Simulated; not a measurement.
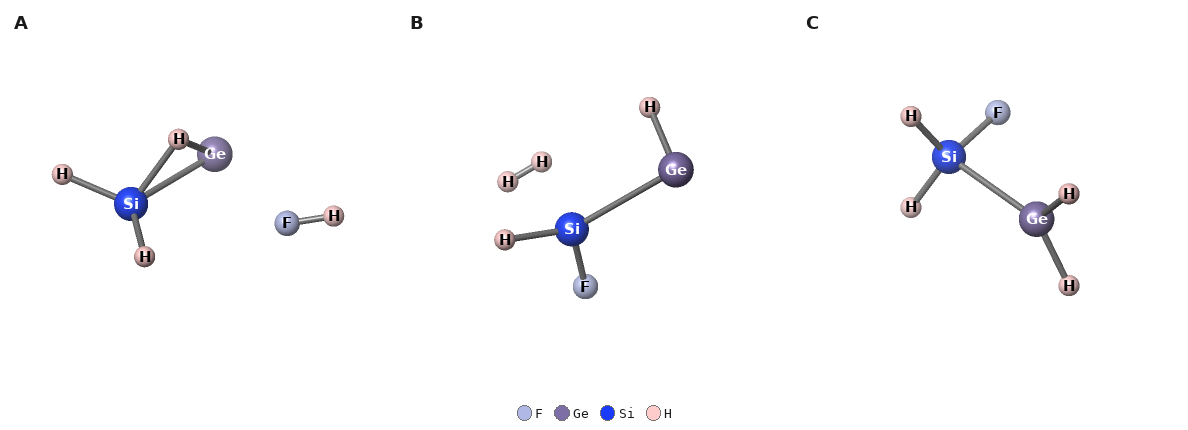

3 stationary structures of one formula. The species has charge +1 and is a spin singlet. Geometries: PBE0-D4/def2-TZVP. Electronic energies: r2SCAN-D4/def2-TZVPP, without zero-point energy. No frequency run is at hand to confirm each as a minimum. Each is one conformer, not always the lowest.

### Which is lowest in energy, and by how much?

C is lowest (Cs); B lies 27.8 kcal/mol above it (C1), A lies 30.9 kcal/mol above it (C1).

Timing: 3 timed runs behind this (r2SCAN-D4/def2-TZVPP; inputs of 7 atoms) took 3.2 to 3.6 s of wall time each, on 2 threads of Intel Xeon Platinum 8259CL. The hosts were shared with other jobs. The program was a development build.
